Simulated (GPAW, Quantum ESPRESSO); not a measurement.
# Core-hole calculation of the Zn K edge in MnZn (Pm-3m), part 2 of 4

Aim: the Zn K edge of MnZn (Pm-3m) by two routes, a Lanczos recursion (XSpectra) and a sum over empty bands (GPAW), to see which features are robust.

Quantum ESPRESSO 7.5 and GPAW 26.7.0; core-hole supercells, plane-wave PAW LDA.

So far. Step 2 (The field without a hole (Quantum ESPRESSO)): The mesh shows no gap, so the system is treated as a metal and the core electron is put at the Fermi level (neutral cell). Step 3 (Spectrum without a core hole, Zn atom 1 (Quantum …): Main maxima below 30 eV (height): 9.4 eV (1.30), 11.7 eV (1.25), 15.3 eV (1.62), 19.2 eV (1.24), 23.6 eV (1.28) and 29.2 eV (1.63). A K edge sees empty p states on the absorber.

## Step 5: The atom with a core hole (Quantum ESPRESSO)

Level of this step: all-electron atom with a core hole and its PAW potential, LDA, scalar-relativistic (Quantum ESPRESSO).

The frozen core must hold the hole, so the absorber gets a data set of its own.

Zn.lda-dn-kjpaw-1sch.ld1.in

```
&input
   title='Zn', zed=30., rel=1, iswitch=3, dft='PZ',
   config='1s1 2s2 2p6 3s2 3p6 4s2 4p1 3d10'
/
&inputp
   file_pseudopw='Zn.lda-dn-kjpaw-1sch.UPF', author='',
   lpaw=.true.,
   pseudotype=3,
   lloc=-1,
   rcloc=1.9,
   which_augfun='PSQ',
   rmatch_augfun_nc=.true.,
   nlcc=.true.,
   new_core_ps=.true.,
   rcore=1.0,
   tm=.true.,
   zval=13,
   lgipaw_reconstruction=.true., use_paw_as_gipaw=.true.
/
6
4S  1  0  2.00  0.00  1.08  2.20  0.0
4S  1  0  0.00  6.10  1.08  2.20  0.0
4P  2  1  1.00  0.00  1.08  2.20  0.0
4P  2  1  0.00  6.30  1.08  2.20  0.0
3D  3  2  10.00  0.00  1.08  1.70  0.0
3D  3  2  0.00  -0.80  1.08  1.70  0.0
```

Command:

```
ld1.x < Zn.lda-dn-kjpaw-1sch.ld1.in > Zn.lda-dn-kjpaw-1sch.ld1.out
```

The log of the run:

```text
     [... banner and references ...]
PAW data will be used for GIPAW calculation
     --------------------------- All-electron run ----------------------------

     Zn
     scalar relativistic calculation

     atomic number is 30.00
     dft =PZ   lsd =0 sic =0 latt =0  beta=0.20 tr2=1.0E-14
     Exchange-correlation= PZ
                           (   1   1   0   0   0   0   0)
     mesh =1201 r(mesh) =  99.36527 a.u. xmin = -7.00 dx = 0.01250
     1 Ry =  13.60569312 eV, c = 137.03599908

     n l     nl                  e(Ry)          e(Ha)          e(eV)
     1 0     1S 1( 1.00)      -724.4881      -362.2441     -9857.1634
     2 0     2S 1( 2.00)       -90.5901       -45.2951     -1232.5411
     2 1     2P 1( 6.00)       -80.4858       -40.2429     -1095.0655
[...]
3 2     3D 1(10.00)        -1.4557        -0.7278       -19.8057

     final scf error:  3.6E-15 reached in  34 iterations

     Etot =   -2875.264432 Ry,   -1437.632216 Ha,  -39119.965514 eV

     Ekin =    2912.134958 Ry,    1456.067479 Ha,   39621.614571 eV
     Encl =   -7111.306219 Ry,   -3555.653109 Ha,  -96754.250118 eV
     Eh   =    1445.471467 Ry,     722.735733 Ha,   19666.641192 eV
     Exc  =    -121.564638 Ry,     -60.782319 Ha,   -1653.971159 eV

     normalization and overlap integrals

     s(1S/1S) =  1.000000  <r> =   0.0499  <r2> =    0.0033  r(max) =   0.0329
     s(1S/2S) = -0.004471
     s(1S/3S) = -0.001674
     s(1S/4S) = -0.000442
     s(2S/2S) =  1.000000  <r> =   0.2212  <r2> =    0.0577  r(max) =   0.1848
[...]
s(2P/2P) =  1.000000  <r> =   0.1915  <r2> =    0.0449  r(max) =   0.1475
     s(2P/3P) = -0.000807
     s(2P/4P) = -0.000144
     s(3S/3S) =  1.000000  <r> =   0.6615  <r2> =    0.5057  r(max) =   0.5691
[...]
Encl =   -7111.306219 Ry,   -3555.653109 Ha,  -96754.250118 eV
     Eh   =    1445.471467 Ry,     722.735733 Ha,   19666.641192 eV
     Exc  =    -121.564638 Ry,     -60.782319 Ha,   -1653.971159 eV

     normalization and overlap integrals

[...]
s(2S/4S) = -0.000256
     s(2P/2P) =  1.000000  <r> =   0.1915  <r2> =    0.0449  r(max) =   0.1475
     s(2P/3P) = -0.000807
     s(2P/4P) = -0.000144
     s(3S/3S) =  1.000000  <r> =   0.6615  <r2> =    0.5057  r(max) =   0.5691
     s(3S/4S) = -0.000151
     s(3P/3P) =  1.000000  <r> =   0.6816  <r2> =    0.5485  r(max) =   0.5691
     s(3P/4P) = -0.000090
     s(4S/4S) =  1.000000  <r> =   2.3618  <r2> =    6.4948  r(max) =   1.9132
     s(4P/4P) =  1.000000  <r> =   3.3628  <r2> =   13.6339  r(max) =   2.5189
     s(3D/3D) =  1.000000  <r> =   0.8075  <r2> =    0.8559  r(max) =   0.5280

     ------------------------ End of All-electron run ------------------------

     ---------------------- Testing the pseudopotential ----------------------

     Zn
     scalar relativistic calculation

     atomic number is 30.00   valence charge is 13.00
     dft = SLA  PZ   NOGX NOGC   lsd =0 sic =0 latt =0  beta=0.20 tr2=1.0E-14
     mesh =1201 r(mesh) =  99.36527 xmin = -7.00 dx = 0.01250

     n l     nl             e AE (Ry)        e PS (Ry)    De AE-PS (Ry)
     1 0     4S   1( 2.00)       -0.65924       -0.65924        0.00000
     2 1     4P   1( 1.00)       -0.20414       -0.20414        0.00000
     3 2     3D   1(10.00)       -1.45569       -1.45569        0.00000

     eps = 9.0E-17  iter =  4

     Etot =   -2875.264432 Ry,   -1437.632216 Ha,  -39119.965514 eV
     Etotps =  -248.890816 Ry,    -124.445408 Ha,   -3386.332069 eV

     Ekin =     270.848520 Ry,     135.424260 Ha,    3685.081853 eV
     Encl =    -544.084081 Ry,    -272.042041 Ha,   -7402.641042 eV
     Ehrt =     145.909377 Ry,      72.954688 Ha,    1985.198201 eV
     Ecxc =    -121.564632 Ry,     -60.782316 Ha,   -1653.971080 eV
     (Ecc =     -19.128193 Ry,      -9.564097 Ha,    -260.252324 eV)

     ---------------------- End of pseudopotential test ----------------------
```

The job ended after 0.74 s (1 MPI rank of Arm Neoverse V2, shared host; peak memory 0.12 GiB).

Removing the core electron and adding it to the valence shell costs the free atom 9675.6 eV.

## Step 6: Supercell with XCH, Zn atom 1 (Quantum ESPRESSO)

The holes are 6.1 Å apart. The excited electron is kept in the cell, where it fills the lowest empty states and screens the hole.

scf.in

```
&control
   calculation='scf', prefix='x', pseudo_dir='../pp', outdir='tmp', tprnfor=.true.
/
&system
   ibrav=0, nat=16, ntyp=3, nbnd=151
   ecutwfc=62, ecutrho=560
   occupations='smearing', smearing='mv', degauss=0.015
   nspin=2
   starting_magnetization(3)=0.40
/
&electrons
   conv_thr=1.6e-07, electron_maxstep=120
   mixing_beta=0.3, mixing_mode='local-TF'
/
ATOMIC_SPECIES
Zn0 1.0 Zn.lda-dn-kjpaw-1sch.UPF
Zn 1.0 Zn.lda-dn-kjpaw.UPF
Mn 1.0 Mn.lda-spn-kjpaw.UPF
CELL_PARAMETERS angstrom
  6.14000000 0.00000000 0.00000000
  0.00000000 6.14000000 0.00000000
  0.00000000 0.00000000 6.14000000
ATOMIC_POSITIONS crystal
Zn0  0.25000000 0.25000000 0.25000000
Zn   0.25000000 0.25000000 0.75000000
Zn   0.25000000 0.75000000 0.25000000
Zn   0.75000000 0.25000000 0.25000000
Zn   0.25000000 0.75000000 0.75000000
Zn   0.75000000 0.25000000 0.75000000
Zn   0.75000000 0.75000000 0.25000000
Zn   0.75000000 0.75000000 0.75000000
Mn   0.00000000 0.00000000 0.00000000
Mn   0.00000000 0.00000000 0.50000000
Mn   0.00000000 0.50000000 0.00000000
Mn   0.50000000 0.00000000 0.00000000
Mn   0.00000000 0.50000000 0.50000000
Mn   0.50000000 0.00000000 0.50000000
Mn   0.50000000 0.50000000 0.00000000
Mn   0.50000000 0.50000000 0.50000000
K_POINTS automatic
4 4 4 0 0 0
```

Command:

```
OMP_NUM_THREADS=1 mpirun --oversubscribe --bind-to none -np 4 pw.x -nk 4 -in scf.in > scf.out
```

The log of the run:

```text
     [... banner and references ...]
[banner, memory and clock lines left out]
using ibrav=0 with symmetry is DISCOURAGED, use correct ibrav instead

     G-vector sticks info

     bravais-lattice index     =            0
     lattice parameter (alat)  =      11.6029  a.u.
     unit-cell volume          =    1562.0744 (a.u.)^3
     number of atoms/cell      =           16
     number of atomic types    =            3
     number of electrons       =       217.00
     number of Kohn-Sham states=          151
     kinetic-energy cutoff     =      62.0000  Ry
     charge density cutoff     =     560.0000  Ry
     scf convergence threshold =      1.6E-07
     mixing beta               =       0.3000
     number of iterations used =            8  local-TF  mixing
     Exchange-correlation= SLA  PZ   NOGX NOGC
                           (   1   1   0   0   0   0   0)

     celldm(1)=  11.602918  celldm(2)=   0.000000  celldm(3)=   0.000000
     celldm(4)=   0.000000  celldm(5)=   0.000000  celldm(6)=   0.000000

     crystal axes: (cart. coord. in units of alat)
               a(1) = (   1.000000   0.000000   0.000000 )
               a(2) = (   0.000000   1.000000   0.000000 )
               a(3) = (   0.000000   0.000000   1.000000 )

     reciprocal axes: (cart. coord. in units 2 pi/alat)
               b(1) = (  1.000000  0.000000  0.000000 )
               b(2) = (  0.000000  1.000000  0.000000 )
               b(3) = (  0.000000  0.000000  1.000000 )

     PseudoPot. #1 for Zn:     Pseudo is Projector augmented-wave + core cor, Zval = 13.0

[...]
-36.0962 -36.0857 -36.0857 -36.0857 -36.0744 -36.0744 -36.0744 -36.0697
   -36.0697 -36.0651 -36.0651 -36.0651 -36.0450 -36.0356 -36.0356 -36.0356
[...]
15.4592  16.1930  16.1930  16.1930  17.3203  17.3203  17.3203  17.9302
    17.9302  17.9302  18.6521  18.6521  18.6521  20.7228  23.1942  23.1942
    23.1943  23.8876  23.8876  23.8876  23.8928  23.8928  24.4885

     [... bands of 19 further k-points ...]

     the Fermi energy is    12.7486 ev

!    total energy              =   -4175.18664533 Ry
     total all-electron energy =    -46486.871209 Ry
     estimated scf accuracy    <       0.00000015 Ry
     smearing contrib. (-TS)   =       0.00215966 Ry
     internal energy E=F+TS    =   -4175.18880499 Ry

     The total energy is F=E-TS. E is the sum of the following terms:
     one-electron contribution =   -1266.99796225 Ry
     hartree contribution      =     825.07790647 Ry
     xc contribution           =    -569.56245017 Ry
     ewald contribution        =   -1857.95491169 Ry
     one-center paw contrib.   =   -1305.75138734 Ry

     total magnetization       =    23.81 Bohr mag/cell
     absolute magnetization    =    25.58 Bohr mag/cell

     convergence has been achieved in  13 iterations

     Forces acting on atoms (cartesian axes, Ry/au):

     atom    1 type  1   force =     0.00000000    0.00000000    0.00000000
     atom    2 type  2   force =     0.00000000    0.00000000    0.00000000
     atom    3 type  2   force =     0.00000000    0.00000000    0.00000000
[...]
atom   15 type  3   force =     0.00024739    0.00024739   -0.00024739
     atom   16 type  3   force =     0.00024739    0.00024739    0.00024739

     Total force =     0.001212     Total SCF correction =     0.000294
     SCF correction compared to forces is large: reduce conv_thr to get better values

     XML data file, charge density, pseudopotentials, collected wavefunctions
```

It took 6.8 min on 4 MPI ranks; peak memory 0.78 GiB; 27 min of CPU time.

Energy with the hole: -632486.104 eV, cores included.

## Step 7: Spectrum with XCH, Zn atom 1 (Quantum ESPRESSO)

The Lanczos recursion gives the spectrum without computing empty bands; each polarisation needs a run of its own on the full k mesh. xe0 is set between filled and empty states, and states below it are cut, here at the Fermi level, which holds the excited electron. The file of filecore holds the core orbital, taken from the hole-free data set.

xspectra.in

```
&input_xspectra
   calculation='xanes_dipole', edge='K'
   prefix='x', outdir='tmp', xiabs=1, xe0=12.7486
   xonly_plot=.false., x_save_file='xanes.sav'
   xniter=3000, xcheck_conv=20, xerror=0.005
   xcoordcrys=.false., xepsilon(1)=1, xepsilon(2)=0, xepsilon(3)=0
/
&plot
   xnepoint=199, xemin=-10, xemax=45, terminator=.true., cut_occ_states=.true.
   xgamma=0.83
/
&pseudos
   filecore='../Zn.wfc'
/
&cut_occ
   cut_desmooth=0.1, cut_stepl=0.05, cut_stepu=0.05, cut_ierror=1e-5
/
4 4 4 0 0 0
```

Command:

```
OMP_NUM_THREADS=1 mpirun --oversubscribe --bind-to none -np 4 xspectra.x -nk 4 -in xspectra.in > xspectra.out
```

The log of the run:

```text
     [... banner and references ...]
Reading input_file

     calculation: xanes_dipole

     xepsilon  [cartesian coordinates]:   1.000000   0.000000   0.000000

     xonly_plot: FALSE
        => complete calculation: Lanczos + spectrum plot

     filecore (core-wavefunction file): ../Zn.wfc

     main plot parameters:
        cut_occ_states: TRUE
        gamma_mode:  constant
        -> using xgamma [eV]:  0.83
        xemin [eV]: -10.00
        xemax [eV]:  45.00
        xnepoint:  199
        xe0 [eV]:  12.748600 (energy zero read in input file)

     WARNING: variable ef_r is obsolete

                      Reading SCF save directory: x.save

     tmp/x.save/

     Exchange-correlation= PZ
                           (   1   1   0   0   0   0   0)

     G-vector sticks info

                           Getting the Fermi energy

     From SCF save directory (spin polarized work):
        ehomo [eV]:   13.1094 (highest occupied level:max of up and down)
        elumo [eV]:   13.1191 (lowest occupied level:min of up and down)
        ef    [eV]:   13.1094

     -> ef (in eV) will be written in x_save_file

                           Energy zero of the spectrum

     -> ef will NOT be used as energy zero of the spectrum
       (because xe0 read in input file)

     G-vector sticks info

     bravais-lattice index     =            0
     lattice parameter (alat)  =      11.6029  a.u.
     unit-cell volume          =    1562.0744 (a.u.)^3
     number of atoms/cell      =           16
     number of atomic types    =            3
     number of electrons       =       217.00
     number of Kohn-Sham states=          151
     kinetic-energy cutoff     =      62.0000  Ry
     charge density cutoff     =     560.0000  Ry
     Exchange-correlation= PZ
                           (   1   1   0   0   0   0   0)

     celldm(1)=  11.602918  celldm(2)=   0.000000  celldm(3)=   0.000000
     celldm(4)=   0.000000  celldm(5)=   0.000000  celldm(6)=   0.000000

     crystal axes: (cart. coord. in units of alat)
               a(1) = (   1.000000   0.000000   0.000000 )
               a(2) = (   0.000000   1.000000   0.000000 )
               a(3) = (   0.000000   0.000000   1.000000 )

     reciprocal axes: (cart. coord. in units 2 pi/alat)
               b(1) = (  1.000000  0.000000  0.000000 )
               b(2) = (  0.000000  1.000000  0.000000 )
               b(3) = (  0.000000  0.000000  1.000000 )

     PseudoPot. #1 for Zn:     Pseudo is Projector augmented-wave + core cor, Zval = 13.0

     PseudoPot. #2 for Zn:     Pseudo is Projector augmented-wave + core cor, Zval = 12.0

     PseudoPot. #3 for Mn:     Pseudo is Projector augmented-wave + core cor, Zval = 15.0

     atomic species   valence    mass     pseudopotential
     Zn0              13.00     1.00000     Zn( 1.00)
     Zn               12.00     1.00000     Zn( 1.00)
     Mn               15.00     1.00000     Mn( 1.00)

     Starting magnetic structure
     atomic species   magnetization
     Zn0             0.000
     Zn              0.000
     Mn              0.400

     48 Sym. Ops., with inversion, found

   Cartesian axes

     site n.     atom                  positions (alat units)
         1        Zn0    tau(   1) = (   0.2500000   0.2500000   0.2500000  )
         2        Zn     tau(   2) = (   0.2500000   0.2500000   0.7500000  )
         3        Zn     tau(   3) = (   0.2500000   0.7500000   0.2500000  )
         4        Zn     tau(   4) = (   0.7500000   0.2500000   0.2500000  )
         5        Zn     tau(   5) = (   0.2500000   0.7500000   0.7500000  )
         6        Zn     tau(   6) = (   0.7500000   0.2500000   0.7500000  )
         7        Zn     tau(   7) = (   0.7500000   0.7500000   0.2500000  )
         8        Zn     tau(   8) = (   0.7500000   0.7500000   0.7500000  )
         9        Mn     tau(   9) = (   0.0000000   0.0000000   0.0000000  )
        10        Mn     tau(  10) = (   0.0000000   0.0000000   0.5000000  )
[...]
k(    4) = (   0.0000000   0.0000000   0.7500000), wk =   0.0156250
        k(    5) = (   0.0000000   0.2500000   0.0000000), wk =   0.0156250
[...]
k(   62) = (   0.7500000   0.7500000   0.2500000), wk =   0.0156250
        k(   63) = (   0.7500000   0.7500000   0.5000000), wk =   0.0156250
        k(   64) = (   0.7500000   0.7500000   0.7500000), wk =   0.0156250

     Dense  grid:   349419 G-vectors     FFT dimensions: (  90,  90,  90)

     Smooth grid:   102831 G-vectors     FFT dimensions: (  60,  60,  60)

     The potential is recalculated from file :
     tmp/x.save/charge-density

     Starting wfcs are  152 atomic wfcs
     Checking if some PAW data can be deallocated...

               Reading core wavefunction file for the absorbing atom

     ../Zn.wfc successfully read

                              Attributing the PAW radii
                     for the absorbing atom [units: Bohr radius]

        PAW proj 1: r_paw(l= 0)= 3.30  (1.5*r_cut)
        PAW proj 2: r_paw(l= 0)= 3.30  (1.5*r_cut)
        PAW proj 3: r_paw(l= 1)= 3.30  (1.5*r_cut)
        PAW proj 4: r_paw(l= 1)= 3.30  (1.5*r_cut)
        PAW proj 5: r_paw(l= 2)= 2.55  (1.5*r_cut)
        PAW proj 6: r_paw(l= 2)= 2.55  (1.5*r_cut)

        NB: The calculation will not necessary use all these r_paw values.
            - For a edge in the electric-dipole approximation,
              only the r_paw(l=1) values are used.
            - For a K edge in the electric-quadrupole approximation,
              only the r_paw(l=2) values are used.

            - For a L2 or L3 edge in the electric-quadrupole approximation,

              all projectors (s, p and d) are used.

                          Starting XANES calculation
                     in the electric dipole approximation

     Method of calculation based on the Lanczos recursion algorithm
        - STEP 1: Construction of a kpoint-dependent Lanczos basis,
          in which the Hamiltonian is tridiagonal (each 'iter'
          corresponds to the calculation of one more Lanczos vector)
        - STEP 2: Calculation of the cross-section as a continued fraction
          averaged over the k-points.

     ... Begin STEP 1 ...

        Radial transition matrix element(s) used in the calculation of the
        initial vector of the Lanczos basis (|tilde{phi}_abs> normalized)
        | For PAW proj. (l=1) #1: radial matrix element =   0.003347842
        | For PAW proj. (l=1) #2: radial matrix element =   0.006497768

NB: the    32 k-point are not all listed below because npool=  4
        |-------------------------------------------------------------
        ! k-point #     1:  ( 0.0000,  0.0000,  0.0000),  0.0156,   1
        |-------------------------------------------------------------
 okvan= T
        |   Norm of the initial Lanczos vector: 0.48709567E-02
        |   Estimated error at iter     20:   1.02360495
        |   Estimated error at iter     40:   0.67633699
        |   Estimated error at iter     60:   0.58724044
        |   Estimated error at iter     80:   0.39621913
        |   Estimated error at iter    100:   0.17391288
[...]
!   => CONVERGED at iter    240 with error=  0.00055967
        |-------------------------------------------------------------
        ! k-point #     2:  ( 0.0000,  0.0000,  0.2500),  0.0156,   1
        |-------------------------------------------------------------
 okvan= T
        |   Norm of the initial Lanczos vector: 0.48709374E-02
[...]
!   => CONVERGED at iter    380 with error=  0.00479861
        |-------------------------------------------------------------
     [... 29 further k-points ...]
        ! k-point #    32:  ( 0.2500,  0.7500,  0.7500),  0.0156,   1
        |-------------------------------------------------------------
 okvan= T
        |   Norm of the initial Lanczos vector: 0.48709322E-02
[...]
|   Estimated error at iter    440:   0.00990179
        |   Estimated error at iter    460:   0.01259709
        |   Estimated error at iter    480:   0.00862917
        !   => CONVERGED at iter    500 with error=  0.00324051

     Results of STEP 1 successfully written in x_save_file
     x_save_file name:
     ->  xanes.sav
     x_save_file version:  2

     ... End STEP 1 ...

     ... Begin STEP 2 ...

     The spectrum is calculated using the following parameters:
        xe0 [eV]:   12.7486
        the occupied states are elimintate from the spectrum
        xemin [eV]: -10.00
        xemax [eV]:  45.00
        xnepoint:  199
        constant broadening parameter [eV]:    0.830
        Core level energy [eV]:  -9659.
         (from electron binding energy of neutral atoms in X-ray data booklet)

     Cross-section successfully written in xanes.dat

     ... End STEP 2 ...

                                END JOB XSpectra
```

The job ended after 5.3 min (4 MPI ranks; peak memory 0.43 GiB).

The Zn K spectrum, Zn atom 1, excited-electron core hole (neutral cell) (energy from the energy zero of the input (xe0, at the border of filled and empty states); intensity scaled to a mean of 1 over the first 20 eV; the points at xe0, where the cut of filled states can leave a spike, are interpolated):

```
E (eV)  intensity
  -2.0       0.09
  -0.5       0.20
   1.0       0.43
   2.5       0.56
   4.0       0.73
   5.5       1.14
   7.0       1.37
   8.5       1.31
  10.0       1.15
  11.5       1.08
  13.0       1.03
  14.5       1.40
  16.0       0.90
  17.5       1.05
  19.0       0.98
  20.5       0.83
  22.0       0.99
  23.5       1.19
  25.0       1.06
  26.5       1.06
  28.0       1.48
  29.5       1.19
  31.0       1.27
```

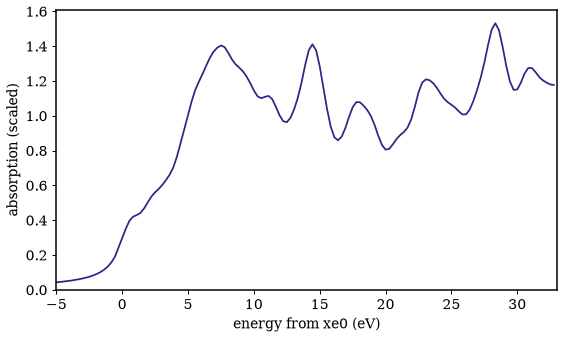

The Zn K edge, Zn atom 1, excited-electron core hole (neutral cell): main maxima at 7.5, 14.4 and 28.3 eV.

Main maxima below 30 eV (height): 7.5 eV (1.40), 14.4 eV (1.41), 17.8 eV (1.08), 23.1 eV (1.21) and 28.3 eV (1.53). 

The total-energy difference is 9676.25 eV. One term is added: -30.82 eV, since the hole is spin-paired here and a spin-polarised one costs that much less in the free atom (computed apart). The photon energy is then 9645.43 eV. The tabulated edge of the element is 9659 eV. The functional leaves an error in such absolute values: in the free atom LDA prices this hole 19.1 eV below PBE (computed apart), and PBE is itself good to a few eV.

(Part 2 of 4 ends here.)

[Banner, clock and machine lines of the logs are left out without a mark of their own.]

[Logs are printed without paths, hosts, clocks, repeated set-up lines and the standing remarks that a program may print on its own settings, such as how far it seeks lower states.]

[Hosts, paths, dates, database ids (printed as entryN), source tags and the programs' standing remarks are cut or masked in the printed files.]

[Lists of maxima count a maximum above −3 eV only where it reaches 4 % of the highest in the window and stands out from its surroundings by 2 % of it (1.5 % where it reaches 55 %); shoulders and weaker maxima are passed over, and of the rest the first, up to two pre-edge ones and the few strongest are named.]
